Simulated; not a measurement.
WHCl4OF: molecular dynamics (part 1 of 3)

- system: WHCl4OF
- method: RKS PBE/def2-SVP

One setting was made poor on purpose. It belongs to a series of runs on one base structure; here: dynamics from the start. Figures and captions count atoms from 1; the log counts them from 0 in places.

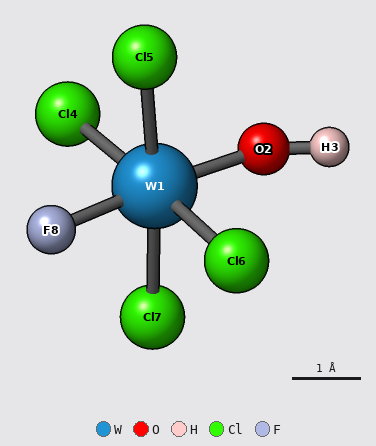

Fig. 1: The input geometry (ball-and-stick view, seen at a tilt; atoms are numbered from 1 in the order of the input). Sticks mark near contacts. Bond lengths as drawn: Cl–W 2.32 to 2.34 Å, F–W 1.88 Å, H–O 0.97 Å and O–W 1.86 Å.

**Results in brief**

```tsv
quantity	value
outcome	finished
mean temperature over the second half	1496 K
trajectory	500 steps, 125 fs
ensemble	nvt_nose_hoover
temperature in the input	1500.0 K
time step	0.25 fs
potential energy (last step)	−56659.2041 eV
mean-field energy (last step)	−56659.2041 eV
largest force (length of the vector) (last step)	2.898 eV/Å
hardware	4 threads of Intel Xeon (Granite Rapids), 32 GiB of memory available, shared host
wall time	8.9 min (CPU time 33 min)
peak memory	0.24 GiB
```

**Remarks**

A deliberately poor setting: thermostat time. So short a trajectory is not equilibrated.

**The input**
```yaml
crystal:
  periodic: [false, false, false]
  atoms:
    - { symbol: W, position_ang: [-0.007581, -0.023313, 0.000896] }
    - { symbol: O, position_ang: [-0.187401, -0.076451, 1.84815] }
    - { symbol: H, position_ang: [-0.709724, -0.119322, 2.667428] }
    - { symbol: Cl, position_ang: [2.312692, -0.009776, 0.057864] }
    - { symbol: Cl, position_ang: [0.008523, 2.308022, -0.02622] }
    - { symbol: Cl, position_ang: [-2.347053, -0.03236, -0.158546] }
    - { symbol: Cl, position_ang: [0.036776, -2.350577, -0.148199] }
    - { symbol: F, position_ang: [-0.015732, 0.022377, -1.874273] }
basis:
  gaussian: { orbitals: def2-SVP }
hamiltonian:
  xc: pbe
md:
  timestep: 0.25
  n_steps: 500
  ensemble: nvt_nose_hoover
  temperature: 1500.0
  initial_velocities: maxwell_boltzmann
  seed: 213510
  nose_hoover: { tau: 3.0, chain_length: 1 }
```

Command:
```bash
dft run input.yaml --threads 4 --pin off --max-ram 5120MiB --backend cpu --events-out ev --progress --plain --runs-dir out
```

**Log**
```
Engine: dft, x86_64-unknown-linux-gnu
Functional definition: PBE
  parameter kappa = 0.804
  parameter beta = 0.06672455060314922
  exchange = pbe_x(kappa = kappa, mu = beta*pi^2/3)
  correlation = pbe_c(beta = beta)
1436 factors; their error is unknown
mean field evaluation 1: about -56649.7518 eV, gradient 7.4e1 eV
mean field evaluation 2: about -56417.7781 eV, gradient 2.8e2 eV
mean field evaluation 4: about -56659.2654 eV, gradient 2.3e1 eV
mean field evaluation 8: about -56660.4841 eV, gradient 3.1e-1 eV
mean field evaluation 16: about -56660.3987 eV, gradient 2.5e-2 eV
mean field -56660.39874399 eV, -2082.2312480440 hartree, gradient 3.3e-5 eV, S^2 0.000000; 0 other end points of the search recorded, 0 dependent functions left out
the calculation of the forces begins
reference -56660.39881569 eV, -2082.2312506789 hartree; 50, 50 occupied and 87, 87 virtual orbitals, 1436 factors
md step     0: t =     0.00 fs  T =  1500.0 K  F+E_penalty+E_count = -56660.39874399 eV  E_kin = 1.163340 eV  conserved = -56659.23540400 eV  (35 SCF iters)
these checks for a lower state are left out or cut short: starts, cluster_reference, orbital_swaps, neighbouring_geometries, increment
1436 factors; their error is unknown
mean field -56660.39749307 eV, -2082.2312020735 hartree, gradient 8.4e-6 eV, S^2 0.000000; 0 other end points of the search recorded, 0 dependent functions left out
the calculation of the forces begins
reference -56660.39756476 eV, -2082.2312047079 hartree; 50, 50 occupied and 87, 87 virtual orbitals, 1436 factors
md step     1: t =     0.25 fs  T =  1498.4 K  F+E_penalty+E_count = -56660.39749307 eV  E_kin = 1.162090 eV  conserved = -56659.23540540 eV  (33 SCF iters)
[... from here on the SCF iterations and repeated set-up lines of each step are left out, up to the last step ...]
md step     2: t =     0.50 fs  T =  1493.7 K  F+E_penalty+E_count = -56660.39378754 eV  E_kin = 1.158423 eV  conserved = -56659.23539034 eV  (33 SCF iters)
md step     3: t =     0.75 fs  T =  1486.2 K  F+E_penalty+E_count = -56660.38789865 eV  E_kin = 1.152657 eV  conserved = -56659.23536259 eV  (33 SCF iters)
md step     4: t =     1.00 fs  T =  1476.8 K  F+E_penalty+E_count = -56660.38029633 eV  E_kin = 1.145335 eV  conserved = -56659.23532636 eV  (34 SCF iters)
md step     5: t =     1.25 fs  T =  1466.2 K  F+E_penalty+E_count = -56660.37158042 eV  E_kin = 1.137147 eV  conserved = -56659.23528665 eV  (34 SCF iters)
md step     6: t =     1.50 fs  T =  1455.5 K  F+E_penalty+E_count = -56660.36240718 eV  E_kin = 1.128853 eV  conserved = -56659.23524738 eV  (34 SCF iters)
md step     7: t =     1.75 fs  T =  1445.7 K  F+E_penalty+E_count = -56660.35342423 eV  E_kin = 1.121202 eV  conserved = -56659.23521194 eV  (32 SCF iters)
md step     8: t =     2.00 fs  T =  1437.5 K  F+E_penalty+E_count = -56660.34521540 eV  E_kin = 1.114870 eV  conserved = -56659.23518330 eV  (32 SCF iters)
md step     9: t =     2.25 fs  T =  1431.8 K  F+E_penalty+E_count = -56660.33825641 eV  E_kin = 1.110413 eV  conserved = -56659.23516277 eV  (32 SCF iters)
md step    10: t =     2.50 fs  T =  1428.9 K  F+E_penalty+E_count = -56660.33288594 eV  E_kin = 1.108224 eV  conserved = -56659.23515190 eV  (32 SCF iters)
md step    11: t =     2.75 fs  T =  1429.3 K  F+E_penalty+E_count = -56660.32928439 eV  E_kin = 1.108518 eV  conserved = -56659.23515108 eV  (32 SCF iters)
md step    12: t =     3.00 fs  T =  1432.9 K  F+E_penalty+E_count = -56660.32746496 eV  E_kin = 1.111311 eV  conserved = -56659.23516044 eV  (32 SCF iters)
md step    13: t =     3.25 fs  T =  1439.5 K  F+E_penalty+E_count = -56660.32727260 eV  E_kin = 1.116428 eV  conserved = -56659.23517931 eV  (32 SCF iters)
md step    14: t =     3.50 fs  T =  1448.6 K  F+E_penalty+E_count = -56660.32839287 eV  E_kin = 1.123502 eV  conserved = -56659.23520658 eV  (32 SCF iters)
md step    15: t =     3.75 fs  T =  1459.6 K  F+E_penalty+E_count = -56660.33036994 eV  E_kin = 1.132002 eV  conserved = -56659.23524052 eV  (32 SCF iters)
md step    16: t =     4.00 fs  T =  1471.5 K  F+E_penalty+E_count = -56660.33263529 eV  E_kin = 1.141262 eV  conserved = -56659.23527866 eV  (32 SCF iters)
md step    17: t =     4.25 fs  T =  1483.5 K  F+E_penalty+E_count = -56660.33454797 eV  E_kin = 1.150528 eV  conserved = -56659.23531753 eV  (32 SCF iters)
md step    18: t =     4.50 fs  T =  1494.4 K  F+E_penalty+E_count = -56660.33544796 eV  E_kin = 1.159020 eV  conserved = -56659.23535354 eV  (34 SCF iters)
md step    19: t =     4.75 fs  T =  1503.4 K  F+E_penalty+E_count = -56660.33471789 eV  E_kin = 1.166003 eV  conserved = -56659.23538161 eV  (34 SCF iters)
md step    20: t =     5.00 fs  T =  1509.7 K  F+E_penalty+E_count = -56660.33185621 eV  E_kin = 1.170872 eV  conserved = -56659.23539812 eV  (34 SCF iters)
md step    21: t =     5.25 fs  T =  1512.8 K  F+E_penalty+E_count = -56660.32654506 eV  E_kin = 1.173231 eV  conserved = -56659.23539903 eV  (35 SCF iters)
md step    22: t =     5.50 fs  T =  1512.4 K  F+E_penalty+E_count = -56660.31871128 eV  E_kin = 1.172957 eV  conserved = -56659.23538203 eV  (34 SCF iters)
md step    23: t =     5.75 fs  T =  1508.9 K  F+E_penalty+E_count = -56660.30856217 eV  E_kin = 1.170246 eV  conserved = -56659.23534743 eV  (32 SCF iters)
md step    24: t =     6.00 fs  T =  1502.9 K  F+E_penalty+E_count = -56660.29658316 eV  E_kin = 1.165603 eV  conserved = -56659.23529813 eV  (32 SCF iters)
md step    25: t =     6.25 fs  T =  1495.4 K  F+E_penalty+E_count = -56660.28349043 eV  E_kin = 1.159793 eV  conserved = -56659.23524076 eV  (32 SCF iters)
md step    26: t =     6.50 fs  T =  1487.6 K  F+E_penalty+E_count = -56660.27013392 eV  E_kin = 1.153731 eV  conserved = -56659.23518390 eV  (32 SCF iters)
md step    27: t =     6.75 fs  T =  1480.7 K  F+E_penalty+E_count = -56660.25736527 eV  E_kin = 1.148341 eV  conserved = -56659.23513694 eV  (32 SCF iters)
md step    28: t =     7.00 fs  T =  1475.6 K  F+E_penalty+E_count = -56660.24589246 eV  E_kin = 1.144402 eV  conserved = -56659.23510836 eV  (32 SCF iters)
md step    29: t =     7.25 fs  T =  1473.0 K  F+E_penalty+E_count = -56660.23615113 eV  E_kin = 1.142407 eV  conserved = -56659.23510330 eV  (33 SCF iters)
md step    30: t =     7.50 fs  T =  1473.1 K  F+E_penalty+E_count = -56660.22822447 eV  E_kin = 1.142478 eV  conserved = -56659.23512248 eV  (33 SCF iters)
md step    31: t =     7.75 fs  T =  1475.5 K  F+E_penalty+E_count = -56660.22183016 eV  E_kin = 1.144350 eV  conserved = -56659.23516167 eV  (33 SCF iters)
md step    32: t =     8.00 fs  T =  1479.5 K  F+E_penalty+E_count = -56660.21637881 eV  E_kin = 1.147429 eV  conserved = -56659.23521310 eV  (33 SCF iters)
md step    33: t =     8.25 fs  T =  1484.0 K  F+E_penalty+E_count = -56660.21108788 eV  E_kin = 1.150907 eV  conserved = -56659.23526752 eV  (33 SCF iters)
md step    34: t =     8.50 fs  T =  1487.8 K  F+E_penalty+E_count = -56660.20512277 eV  E_kin = 1.153914 eV  conserved = -56659.23531595 eV  (33 SCF iters)
md step    35: t =     8.75 fs  T =  1490.1 K  F+E_penalty+E_count = -56660.19773462 eV  E_kin = 1.155662 eV  conserved = -56659.23535135 eV  (33 SCF iters)
md step    36: t =     9.00 fs  T =  1490.0 K  F+E_penalty+E_count = -56660.18836874 eV  E_kin = 1.155565 eV  conserved = -56659.23536975 eV  (33 SCF iters)
md step    37: t =     9.25 fs  T =  1487.1 K  F+E_penalty+E_count = -56660.17672814 eV  E_kin = 1.153312 eV  conserved = -56659.23537033 eV  (33 SCF iters)
md step    38: t =     9.50 fs  T =  1481.4 K  F+E_penalty+E_count = -56660.16279020 eV  E_kin = 1.148892 eV  conserved = -56659.23535483 eV  (34 SCF iters)
md step    39: t =     9.75 fs  T =  1473.2 K  F+E_penalty+E_count = -56660.14678318 eV  E_kin = 1.142573 eV  conserved = -56659.23532669 eV  (34 SCF iters)
md step    40: t =    10.00 fs  T =  1463.3 K  F+E_penalty+E_count = -56660.12913491 eV  E_kin = 1.134846 eV  conserved = -56659.23528986 eV  (34 SCF iters)
md step    41: t =    10.25 fs  T =  1452.3 K  F+E_penalty+E_count = -56660.11040879 eV  E_kin = 1.126360 eV  conserved = -56659.23524960 eV  (33 SCF iters)
md step    42: t =    10.50 fs  T =  1441.3 K  F+E_penalty+E_count = -56660.09123296 eV  E_kin = 1.117843 eV  conserved = -56659.23520949 eV  (33 SCF iters)
md step    43: t =    10.75 fs  T =  1431.3 K  F+E_penalty+E_count = -56660.07223886 eV  E_kin = 1.110030 eV  conserved = -56659.23517306 eV  (35 SCF iters)
md step    44: t =    11.00 fs  T =  1423.0 K  F+E_penalty+E_count = -56660.05400632 eV  E_kin = 1.103605 eV  conserved = -56659.23514253 eV  (33 SCF iters)
md step    45: t =    11.25 fs  T =  1417.2 K  F+E_penalty+E_count = -56660.03702245 eV  E_kin = 1.099144 eV  conserved = -56659.23511994 eV  (33 SCF iters)
md step    46: t =    11.50 fs  T =  1414.6 K  F+E_penalty+E_count = -56660.02164973 eV  E_kin = 1.097087 eV  conserved = -56659.23510651 eV  (33 SCF iters)
md step    47: t =    11.75 fs  T =  1415.4 K  F+E_penalty+E_count = -56660.00810510 eV  E_kin = 1.097703 eV  conserved = -56659.23510271 eV  (34 SCF iters)
md step    48: t =    12.00 fs  T =  1419.7 K  F+E_penalty+E_count = -56659.99644855 eV  E_kin = 1.101081 eV  conserved = -56659.23510904 eV  (34 SCF iters)
md step    49: t =    12.25 fs  T =  1427.5 K  F+E_penalty+E_count = -56659.98657774 eV  E_kin = 1.107116 eV  conserved = -56659.23512498 eV  (34 SCF iters)
md step    50: t =    12.50 fs  T =  1438.3 K  F+E_penalty+E_count = -56659.97823199 eV  E_kin = 1.115514 eV  conserved = -56659.23514975 eV  (34 SCF iters)
md step    51: t =    12.75 fs  T =  1451.6 K  F+E_penalty+E_count = -56659.97100341 eV  E_kin = 1.125800 eV  conserved = -56659.23518207 eV  (34 SCF iters)
md step    52: t =    13.00 fs  T =  1466.5 K  F+E_penalty+E_count = -56659.96435709 eV  E_kin = 1.137338 eV  conserved = -56659.23521990 eV  (34 SCF iters)
md step    53: t =    13.25 fs  T =  1482.0 K  F+E_penalty+E_count = -56659.95766253 eV  E_kin = 1.149371 eV  conserved = -56659.23526052 eV  (34 SCF iters)
md step    54: t =    13.50 fs  T =  1497.1 K  F+E_penalty+E_count = -56659.95023724 eV  E_kin = 1.161061 eV  conserved = -56659.23530043 eV  (34 SCF iters)
md step    55: t =    13.75 fs  T =  1510.6 K  F+E_penalty+E_count = -56659.94140363 eV  E_kin = 1.171566 eV  conserved = -56659.23533556 eV  (34 SCF iters)
md step    56: t =    14.00 fs  T =  1521.6 K  F+E_penalty+E_count = -56659.93055716 eV  E_kin = 1.180114 eV  conserved = -56659.23536094 eV  (34 SCF iters)
md step    57: t =    14.25 fs  T =  1529.3 K  F+E_penalty+E_count = -56659.91724373 eV  E_kin = 1.186097 eV  conserved = -56659.23537202 eV  (34 SCF iters)
md step    58: t =    14.50 fs  T =  1533.3 K  F+E_penalty+E_count = -56659.90123550 eV  E_kin = 1.189159 eV  conserved = -56659.23536498 eV  (34 SCF iters)
md step    59: t =    14.75 fs  T =  1533.4 K  F+E_penalty+E_count = -56659.88259443 eV  E_kin = 1.189273 eV  conserved = -56659.23533781 eV  (34 SCF iters)
md step    60: t =    15.00 fs  T =  1530.2 K  F+E_penalty+E_count = -56659.86170683 eV  E_kin = 1.186779 eV  conserved = -56659.23529068 eV  (34 SCF iters)
md step    61: t =    15.25 fs  T =  1524.5 K  F+E_penalty+E_count = -56659.83927610 eV  E_kin = 1.182374 eV  conserved = -56659.23522804 eV  (34 SCF iters)
md step    62: t =    15.50 fs  T =  1517.7 K  F+E_penalty+E_count = -56659.81625784 eV  E_kin = 1.177050 eV  conserved = -56659.23515742 eV  (33 SCF iters)
md step    63: t =    15.75 fs  T =  1511.1 K  F+E_penalty+E_count = -56659.79374136 eV  E_kin = 1.171954 eV  conserved = -56659.23508900 eV  (34 SCF iters)
md step    64: t =    16.00 fs  T =  1506.3 K  F+E_penalty+E_count = -56659.77278965 eV  E_kin = 1.168220 eV  conserved = -56659.23503448 eV  (35 SCF iters)
md step    65: t =    16.25 fs  T =  1504.4 K  F+E_penalty+E_count = -56659.75426367 eV  E_kin = 1.166779 eV  conserved = -56659.23500304 eV  (34 SCF iters)
md step    66: t =    16.50 fs  T =  1506.3 K  F+E_penalty+E_count = -56659.73867306 eV  E_kin = 1.168191 eV  conserved = -56659.23500003 eV  (34 SCF iters)
md step    67: t =    16.75 fs  T =  1511.9 K  F+E_penalty+E_count = -56659.72608601 eV  E_kin = 1.172548 eV  conserved = -56659.23502549 eV  (34 SCF iters)
md step    68: t =    17.00 fs  T =  1520.8 K  F+E_penalty+E_count = -56659.71612199 eV  E_kin = 1.179451 eV  conserved = -56659.23507430 eV  (34 SCF iters)
md step    69: t =    17.25 fs  T =  1531.9 K  F+E_penalty+E_count = -56659.70802779 eV  E_kin = 1.188093 eV  conserved = -56659.23513618 eV  (34 SCF iters)
md step    70: t =    17.50 fs  T =  1543.9 K  F+E_penalty+E_count = -56659.70082169 eV  E_kin = 1.197393 eV  conserved = -56659.23520023 eV  (34 SCF iters)
md step    71: t =    17.75 fs  T =  1555.2 K  F+E_penalty+E_count = -56659.69346404 eV  E_kin = 1.206189 eV  conserved = -56659.23525599 eV  (34 SCF iters)
md step    72: t =    18.00 fs  T =  1564.6 K  F+E_penalty+E_count = -56659.68502172 eV  E_kin = 1.213407 eV  conserved = -56659.23529571 eV  (34 SCF iters)
md step    73: t =    18.25 fs  T =  1570.8 K  F+E_penalty+E_count = -56659.67479440 eV  E_kin = 1.218216 eV  conserved = -56659.23531549 eV  (34 SCF iters)
md step    74: t =    18.50 fs  T =  1573.2 K  F+E_penalty+E_count = -56659.66238639 eV  E_kin = 1.220112 eV  conserved = -56659.23531502 eV  (34 SCF iters)
md step    75: t =    18.75 fs  T =  1571.7 K  F+E_penalty+E_count = -56659.64772258 eV  E_kin = 1.218954 eV  conserved = -56659.23529626 eV  (34 SCF iters)
md step    76: t =    19.00 fs  T =  1566.5 K  F+E_penalty+E_count = -56659.63102049 eV  E_kin = 1.214940 eV  conserved = -56659.23526344 eV  (34 SCF iters)
md step    77: t =    19.25 fs  T =  1558.3 K  F+E_penalty+E_count = -56659.61273036 eV  E_kin = 1.208549 eV  conserved = -56659.23522175 eV  (34 SCF iters)
md step    78: t =    19.50 fs  T =  1547.9 K  F+E_penalty+E_count = -56659.59346021 eV  E_kin = 1.200464 eV  conserved = -56659.23517598 eV  (34 SCF iters)
md step    79: t =    19.75 fs  T =  1536.3 K  F+E_penalty+E_count = -56659.57389989 eV  E_kin = 1.191481 eV  conserved = -56659.23513034 eV  (34 SCF iters)
md step    80: t =    20.00 fs  T =  1524.6 K  F+E_penalty+E_count = -56659.55475164 eV  E_kin = 1.182427 eV  conserved = -56659.23508833 eV  (34 SCF iters)
md step    81: t =    20.25 fs  T =  1513.9 K  F+E_penalty+E_count = -56659.53667185 eV  E_kin = 1.174092 eV  conserved = -56659.23505267 eV  (34 SCF iters)
md step    82: t =    20.50 fs  T =  1504.9 K  F+E_penalty+E_count = -56659.52022542 eV  E_kin = 1.167166 eV  conserved = -56659.23502521 eV  (34 SCF iters)
md step    83: t =    20.75 fs  T =  1498.5 K  F+E_penalty+E_count = -56659.50585267 eV  E_kin = 1.162198 eV  conserved = -56659.23500740 eV  (33 SCF iters)
md step    84: t =    21.00 fs  T =  1495.1 K  F+E_penalty+E_count = -56659.49384602 eV  E_kin = 1.159567 eV  conserved = -56659.23500019 eV  (34 SCF iters)
md step    85: t =    21.25 fs  T =  1495.0 K  F+E_penalty+E_count = -56659.48433454 eV  E_kin = 1.159458 eV  conserved = -56659.23500320 eV  (36 SCF iters)
md step    86: t =    21.50 fs  T =  1498.1 K  F+E_penalty+E_count = -56659.47727871 eV  E_kin = 1.161852 eV  conserved = -56659.23501676 eV  (34 SCF iters)
md step    87: t =    21.75 fs  T =  1504.1 K  F+E_penalty+E_count = -56659.47246849 eV  E_kin = 1.166528 eV  conserved = -56659.23504056 eV  (34 SCF iters)
md step    88: t =    22.00 fs  T =  1512.5 K  F+E_penalty+E_count = -56659.46953012 eV  E_kin = 1.173064 eV  conserved = -56659.23507350 eV  (34 SCF iters)
md step    89: t =    22.25 fs  T =  1522.6 K  F+E_penalty+E_count = -56659.46794223 eV  E_kin = 1.180862 eV  conserved = -56659.23511429 eV  (34 SCF iters)
md step    90: t =    22.50 fs  T =  1533.3 K  F+E_penalty+E_count = -56659.46706133 eV  E_kin = 1.189178 eV  conserved = -56659.23516013 eV  (34 SCF iters)
md step    91: t =    22.75 fs  T =  1543.6 K  F+E_penalty+E_count = -56659.46616313 eV  E_kin = 1.197170 eV  conserved = -56659.23520777 eV  (34 SCF iters)
md step    92: t =    23.00 fs  T =  1552.4 K  F+E_penalty+E_count = -56659.46449784 eV  E_kin = 1.203971 eV  conserved = -56659.23525281 eV  (34 SCF iters)
md step    93: t =    23.25 fs  T =  1558.6 K  F+E_penalty+E_count = -56659.46136225 eV  E_kin = 1.208768 eV  conserved = -56659.23529011 eV  (34 SCF iters)
md step    94: t =    23.50 fs  T =  1561.3 K  F+E_penalty+E_count = -56659.45618437 eV  E_kin = 1.210908 eV  conserved = -56659.23531374 eV  (34 SCF iters)
md step    95: t =    23.75 fs  T =  1560.2 K  F+E_penalty+E_count = -56659.44861439 eV  E_kin = 1.209996 eV  conserved = -56659.23531822 eV  (33 SCF iters)
md step    96: t =    24.00 fs  T =  1555.0 K  F+E_penalty+E_count = -56659.43860752 eV  E_kin = 1.205990 eV  conserved = -56659.23529982 eV  (33 SCF iters)
md step    97: t =    24.25 fs  T =  1546.3 K  F+E_penalty+E_count = -56659.42648027 eV  E_kin = 1.199252 eV  conserved = -56659.23525775 eV  (34 SCF iters)
md step    98: t =    24.50 fs  T =  1535.1 K  F+E_penalty+E_count = -56659.41291900 eV  E_kin = 1.190558 eV  conserved = -56659.23519481 eV  (34 SCF iters)
md step    99: t =    24.75 fs  T =  1522.8 K  F+E_penalty+E_count = -56659.39892605 eV  E_kin = 1.181023 eV  conserved = -56659.23511963 eV  (34 SCF iters)
md step   100: t =    25.00 fs  T =  1511.1 K  F+E_penalty+E_count = -56659.38569076 eV  E_kin = 1.171962 eV  conserved = -56659.23504389 eV  (34 SCF iters)
md step   101: t =    25.25 fs  T =  1501.7 K  F+E_penalty+E_count = -56659.37440389 eV  E_kin = 1.164685 eV  conserved = -56659.23498144 eV  (34 SCF iters)
md step   102: t =    25.50 fs  T =  1496.0 K  F+E_penalty+E_count = -56659.36604283 eV  E_kin = 1.160263 eV  conserved = -56659.23494512 eV  (34 SCF iters)
md step   103: t =    25.75 fs  T =  1494.8 K  F+E_penalty+E_count = -56659.36117597 eV  E_kin = 1.159329 eV  conserved = -56659.23494323 eV  (34 SCF iters)
md step   104: t =    26.00 fs  T =  1498.2 K  F+E_penalty+E_count = -56659.35983638 eV  E_kin = 1.161939 eV  conserved = -56659.23497719 eV  (33 SCF iters)
md step   105: t =    26.25 fs  T =  1505.4 K  F+E_penalty+E_count = -56659.36149956 eV  E_kin = 1.167550 eV  conserved = -56659.23504108 eV  (34 SCF iters)
md step   106: t =    26.50 fs  T =  1515.2 K  F+E_penalty+E_count = -56659.36517300 eV  E_kin = 1.175113 eV  conserved = -56659.23512317 eV  (34 SCF iters)
md step   107: t =    26.75 fs  T =  1525.7 K  F+E_penalty+E_count = -56659.36957456 eV  E_kin = 1.183261 eV  conserved = -56659.23520902 eV  (36 SCF iters)
md step   108: t =    27.00 fs  T =  1535.1 K  F+E_penalty+E_count = -56659.37335396 eV  E_kin = 1.190540 eV  conserved = -56659.23528491 eV  (34 SCF iters)
```
